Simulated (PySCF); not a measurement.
**PO₂ (charge +1): excited-state calculation**

PO₂, charge +1, SMILES O=[P+]=O, computed with TDDFT PBE0/def2-SVPD, vertical, gas phase, core orbitals frozen in the response (PySCF 2.14.0).

The geometry comes from this level: GFN2-xTB. It belongs to a series of runs on one base structure; here: PBE0/def2-SVPD; 12 states; guess atom.

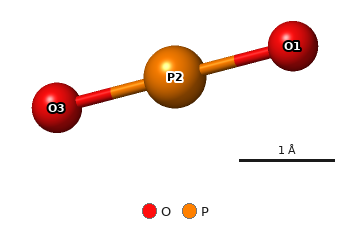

The input geometry (ball-and-stick view, seen at a tilt; atoms are numbered from 1 in the order of the input).

## The input
```
{"job": {"kind": "uv", "xc": "PBE0", "basis": "def2-SVPD", "nstates": 12, "ntriplets": 5, "tda": false, "scf": {"guess": "atom"}}, "charge": 1, "multiplicity": 1}
O     -1.366093     0.393676    -0.006140
P      0.003832     0.069789    -0.004167
O      1.373743    -0.254111    -0.002247
```

The first line tells a small driver script what to run in PySCF; the rest is the geometry in Å.

Command:
```bash
OMP_NUM_THREADS=1 python <driver script> task.json out
```

## The program's output
```
final grid: 34344 points
cycle   1  E = -490.5420956648  dE =  1.471e+00  |g| = 1.241e+00  |ddm| = 2.593e+00
cycle   2  E = -489.3724871281  dE =  1.170e+00  |g| = 2.642e+00  |ddm| = 3.584e+00
cycle   3  E = -490.8711517173  dE = -1.499e+00  |g| = 4.193e-02  |ddm| = 2.735e+00
cycle   4  E = -490.8717108505  dE = -5.591e-04  |g| = 1.648e-02  |ddm| = 9.113e-02
cycle   5  E = -490.8717701327  dE = -5.928e-05  |g| = 3.748e-03  |ddm| = 3.122e-02
cycle   6  E = -490.8717725900  dE = -2.457e-06  |g| = 7.109e-04  |ddm| = 2.041e-03
cycle   7  E = -490.8717725589  dE =  3.114e-08  |g| = 8.068e-04  |ddm| = 8.599e-04
cycle   8  E = -490.8717726927  dE = -1.338e-07  |g| = 5.264e-05  |ddm| = 5.068e-04
cycle   9  E = -490.8717726932  dE = -5.791e-10  |g| = 2.089e-06  |ddm| = 9.351e-05
converged SCF energy = -490.8717726932

Static polarisability (au): isotropic 20.881, principal 16.120 16.120 30.402

Singlet excitations
state   eV       nm        f      main configurations
  1   4.9515    250.4   0.00000   H->L 1.00
  2   4.9516    250.4   0.00000   H-1->L 1.00
  3   7.2385    171.3   0.05557   H-3->L 0.99
  4   7.2385    171.3   0.05557   H-4->L 0.99
  5   7.2735    170.5   0.02373   H-2->L 0.78, H->L+2 0.11, H-1->L+1 0.11
  6   7.5893    163.4   0.00000   H->L+1 0.50, H-1->L+2 0.50
  7   7.8798    157.3   0.00000   H-1->L+1 0.50, H->L+2 0.50
  8   7.8798    157.3   0.00000   H-1->L+2 0.50, H->L+1 0.50
  9   9.4548    131.1   0.00000   H-3->L+1 0.50, H-4->L+2 0.50
 10   9.4750    130.9   0.00000   H-5->L 0.81, H-3->L+2 0.10, H-4->L+1 0.10
 11   9.8143    126.3   0.00000   H-4->L+1 0.50, H-3->L+2 0.50
 12   9.8143    126.3   0.00000   H-4->L+2 0.50, H-3->L+1 0.50

Triplet excitations (Tamm-Dancoff, eV): 4.3818 4.3818 5.9508 5.9639 5.9639
```

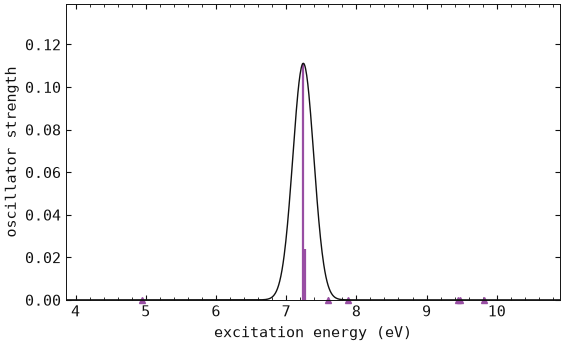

Computed excitations as sticks (degenerate states added up, dark ones marked on the axis), with a Gaussian envelope of 0.35 eV full width at half maximum, scaled to the tallest. Of the 12 states the lowest lies at 4.95 eV (f = 0.000); the strongest line is at 7.24 eV, or 171 nm (f = 0.111, summed over 2 states that lie within 0.004 eV).

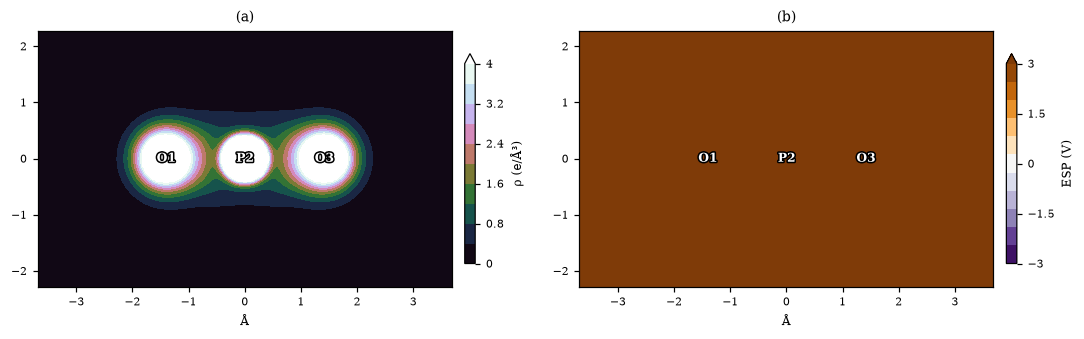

(a) total electron density; (b) molecular electrostatic potential on a plane that holds the molecular axis. P–O (1.41 Å): ρ is about 2 e/Å³ halfway. The potential has no marked negative region in this plane.

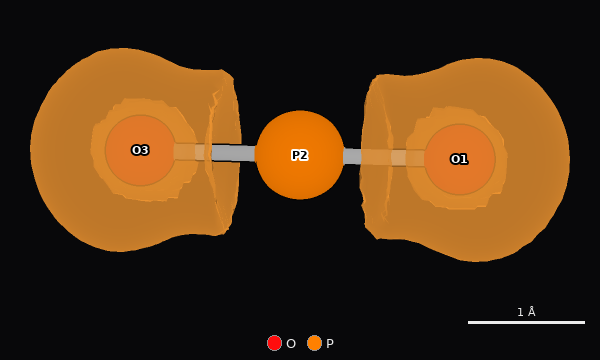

Isosurface of the ELF at 0.75 (orange), seen from the side. Only the valence region is drawn (cores and ρ < 0.01 e/Å³ removed).

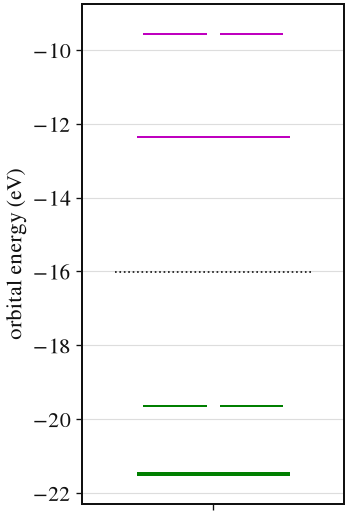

Orbital energies near the frontier; the dotted line parts filled from empty levels, and levels within 0.02 eV of each other stand side by side. Highest filled −19.65 eV, lowest empty −12.36 eV, 7.29 eV apart.

## Summary

```tsv
quantity	value
outcome	converged
total energy	−490.871773 hartree
HOMO	−19.65 eV
LUMO	−12.36 eV
mean polarisability	20.88 a.u.
lowest singlet excitation	4.95 eV
hardware	1 CPU thread, shared host
wall time	2.5 s
peak memory	0.32 GiB
```

## Remarks

Settings chosen away from the usual ones: PBE0/def2-SVPD; 12 states; guess atom.

Hardware: one thread of Arm Neoverse V1. The machine was shared with other jobs.
